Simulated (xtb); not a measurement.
# GFN-FF run of C3H7BrGe (SMILES Br[CH]1C[CH2][GeH2]1)

Wanted: a geometry optimisation of C3H7BrGe. 

The calculation is run with xtb 6.7.1 later snapshot.

6 further runs of the same task are left out: 6 set aside as unsound or not needed.

## 1. The system as given

C3H7BrGe: 12 atoms, total charge 0, spin state singlet. As SMILES, `Br[CH]1C[CH2][GeH2]1`. All atoms were displaced at random from a relaxed shape. The run starts from this shape.

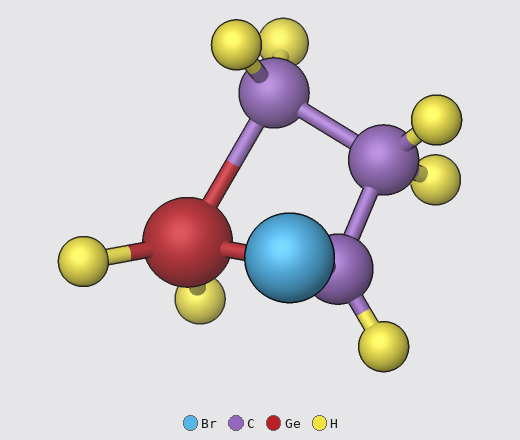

The structure, seen from a chosen angle (bromine blue, carbon purple, germanium red, hydrogen yellow).

## 2. A geometry optimisation at GFN-FF

.CHRG reads:

```
0
```

.UHF reads:

```
0
```

start.xyz reads:

```xyz
12
start
Br    -1.73971000     1.50599000     0.97926000
C     -1.08093000    -0.19661000     0.35227000
C      0.18996000    -0.50605000     0.99002000
C      1.26742000     0.17862000     0.04113000
Ge    -0.09332000     0.25105000    -1.45185000
H     -1.94351000    -0.79545000     0.41184000
H      0.22899000    -0.31268000     1.99019000
H      0.27286000    -1.51818000     0.92960000
H      2.17800000    -0.36375000    -0.14927000
H      1.40663000     1.25028000     0.40931000
H     -0.45549000     1.45130000    -2.08775000
H     -0.10250000    -0.94264000    -2.29788000
```

On the command line:

```sh
$ xtb start.xyz --gfnff -o extreme > run.log 2> xtb.err
```

Standard output:

```text
* xtb version 6.7.1
[...]
   *** GEOMETRY OPTIMIZATION CONVERGED AFTER 21 ITERATIONS ***
[...]
         ::                     SUMMARY                     ::
         :::::::::::::::::::::::::::::::::::::::::::::::::::::
         :: total energy              -1.478245691304 Eh    ::
         :: gradient norm              0.000030548043 Eh/a0 ::
         ::.................................................::
         :: bond energy               -1.583983318513 Eh    ::
         :: angle energy               0.035920830007 Eh    ::
         :: torsion energy             0.009709123106 Eh    ::
         :: repulsion energy           0.079469292553 Eh    ::
         :: electrostat energy        -0.010717645817 Eh    ::
         :: dispersion energy         -0.007202153606 Eh    ::
         :: HB energy                  0.000000000000 Eh    ::
         :: XB energy                  0.000000000000 Eh    ::
         :: bonded atm energy         -0.001441819034 Eh    ::
         :: external energy            0.000000000000 Eh    ::
         :: add. restraining           0.000000000000 Eh    ::
         :: total charge              -0.000000000000 e     ::
[...]
molecular dipole:
                 x           y           z       tot (Debye)
 q only:        0.504      -0.374      -0.414       1.912
           -------------------------------------------------
          |                Geometry Summary                 |
[...]
          | TOTAL ENERGY               -1.478245691304 Eh   |
          | GRADIENT NORM               0.000030548043 Eh/α |
           -------------------------------------------------
########################################################################
[WARNING] Runtime exception occurred
-1- gfnff_setup: Could not read topology file.
########################################################################
[...]
```

Standard error:

```text
normal termination of xtb
```

Wall time 0.018 s (1 thread of Arm Neoverse V2, shared host).

Steps, from the record of the run:

```csv
step,energy from the first frame kept (eV)
0,0.0000
1,-0.7760
2,-1.0429
3,-1.0790
4,-1.0975
5,-1.1053
6,-1.1101
7,-1.1151
8,-1.1202
9,-1.1257
10,-1.1305
11,-1.1336
12,-1.1348
13,-1.1360
14,-1.1365
15,-1.1367
16,-1.1367
17,-1.1367
18,-1.1367
19,-1.1367
20,-1.1367
```

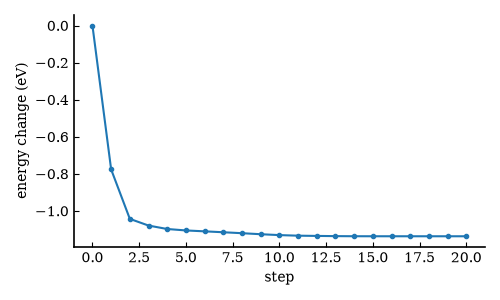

Energy along the run.

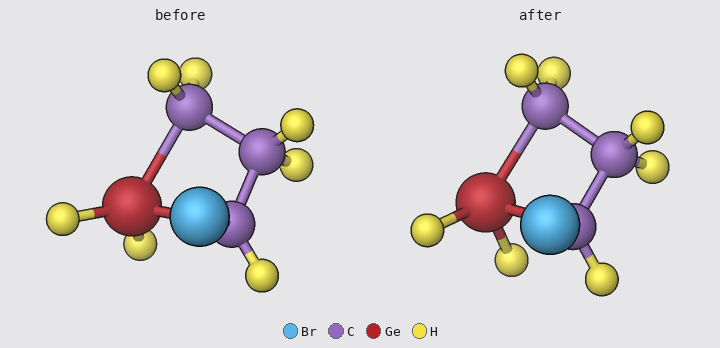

Before and after, at one scale.

After the run. Bond lengths: Br1–C2 1.917 Å, C2–C3 1.547 Å, C3–C4 1.548 Å, C2–Ge5 1.996 Å, C4–Ge5 2.010 Å, C2–H6 1.093 Å, C3–H7 1.103 Å, C3–H8 1.103 Å, C4–H9 1.092 Å, C4–H10 1.091 Å, Ge5–H11 1.561 Å, Ge5–H12 1.556 Å. Some angles: Br1–C2–C3 113.8°, Br1–C2–Ge5 115.2°, C3–C2–Ge5 89.5°, C2–C3–C4 100.0°, C3–C4–Ge5 89.0°, C2–Ge5–C4 72.6°, Br1–C2–H6 109.9°, C3–C2–H6 113.7°, Ge5–C2–H6 113.5°, C2–C3–H7 111.6°.

## 3. Results

Level: GFN-FF.

```
                           quantity          value
     steric energy (arbitrary zero)    -1.47825 Eh
dipole moment (from atomic charges)         1.91 D
                  dispersion energy  -18.91 kJ/mol
```

In words: At the final geometry: Bond lengths: Br1–C2 1.917 Å, C2–C3 1.547 Å, C3–C4 1.548 Å, C2–Ge5 1.996 Å, C4–Ge5 2.010 Å, C2–H6 1.093 Å, C3–H7 1.103 Å, C3–H8 1.103 Å, C4–H9 1.092 Å, C4–H10 1.091 Å, Ge5–H11 1.561 Å, Ge5–H12 1.556 Å. Some angles: Br1–C2–C3 113.8°, Br1–C2–Ge5 115.2°, C3–C2–Ge5 89.5°, C2–C3–C4 100.0°, C3–C4–Ge5 89.0°, C2–Ge5–C4 72.6°, Br1–C2–H6 109.9°, C3–C2–H6 113.7°, Ge5–C2–H6 113.5°, C2–C3–H7 111.6°. The optimisation took 21 steps and changed the energy by -1.137 eV.
